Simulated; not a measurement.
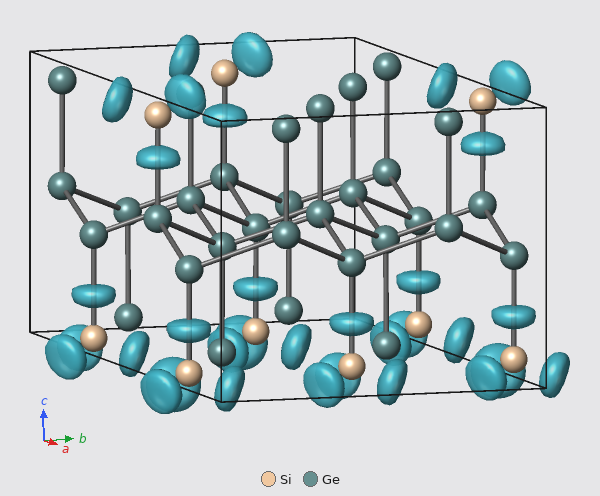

Figure 1: Si3Ge13. Isosurface of the ELF at 0.85 (cyan), seen slightly off an axis. Only the valence region is drawn (cores and ρ < 0.01 e/Å³ removed). Sticks mark near contacts.

Space group Cm; a generated structure, not necessarily the stable one.

Computed with an electronic-structure code, DFT HSE06, scalar-relativistic, plane waves, PAW.

In a PAW calculation such maps are meaningful between the atoms, not at the nuclei.

Input file:

```
crystal:
  lattice:
    - [-0.000251976, -0.0001454784, -6.5365735318]
    - [-3.9585632011, -6.8580450801, -0.0003052699]
    - [-3.9599596591, 6.8588513255, 0.0]
  atoms:
    - { symbol: Si, position: [0.9385548085, 0.166938764, 0.833469382] }
    - { symbol: Si, position: [0.9389369238, 0.1624049061, 0.3312024531] }
    - { symbol: Ge, position: [0.9380437221, 0.6687350967, 0.8378688083] }
    - { symbol: Ge, position: [0.9380437221, 0.6687350967, 0.3308662884] }
    - { symbol: Ge, position: [0.4379092866, 0.3319550768, 0.1662030914] }
    - { symbol: Ge, position: [0.4379092866, 0.3319550768, 0.6657519853] }
    - { symbol: Ge, position: [0.4296387567, 0.8350067872, 0.1675033936] }
    - { symbol: Ge, position: [0.4374874566, 0.8345986472, 0.6672993236] }
    - { symbol: Ge, position: [0.5696066476, 0.1670230782, 0.8335115391] }
    - { symbol: Ge, position: [0.5691076389, 0.165405081, 0.3327025405] }
    - { symbol: Ge, position: [0.5612128022, 0.6671680082, 0.8347419387] }
    - { symbol: Ge, position: [0.5612128022, 0.6671680082, 0.3324260695] }
    - { symbol: Ge, position: [0.0605795921, 0.328655972, 0.1644739323] }
    - { symbol: Ge, position: [0.0605795921, 0.328655972, 0.6641820397] }
    - { symbol: Si, position: [0.0601464167, 0.83782388, 0.16891194] }
    - { symbol: Ge, position: [0.0610305452, 0.8377705491, 0.6688852745] }
basis:
  ecutwfc: 420
kpoints:
  mp_grid: { grid: [2, 2, 2] }
  band_path: { path: [[0.0, 0.0, 0.0], [0.05, 0.0, 0.0]], npoints: 1 }
hamiltonian:
  xc: hse06
scf:
  occupations: { method: gaussian, width: 0.1 }
  n_extra_bands: 11
output:
  eigenvalues: true
  write_density: true
  write_potential: true
  elf: true
  volumetric_format: npy
```

Command:

```sh
dft run input.yaml --threads 4 --pin off --max-ram 10240MiB --backend cpu --events-out ev --progress --plain --runs-dir out
```

Below, planes, directions and counts refer to the conventional cell (a = 13.71 Å, b = 7.92 Å, c = 6.54 Å, α = 90.00°, β = 90.01°, γ = 90.00°).

Identify the bonds, lone pairs and shells in this picture.

At this value the surface marks out 20 regions between bonded Ge–Si atoms (shared pairs) and two regions between bonded Si–Si atoms (shared pairs), counted in one cell of 32 atoms. Regions shared between cells count once.

Values along some short contacts:
Si–Si (2.36 Å): the ELF peaks at about 0.95 between the atoms, as expected for localised, covalent bonding. Si–Ge (2.39 Å): the ELF peaks at about 0.95 between the atoms (a shared electron pair).

The run behind this (16 atoms in its input) needed 2.6 min of wall time on 4 threads of Intel Xeon at 2.7 GHz, with a peak memory of 4.6 GiB. The host was shared, and the program was a development build.
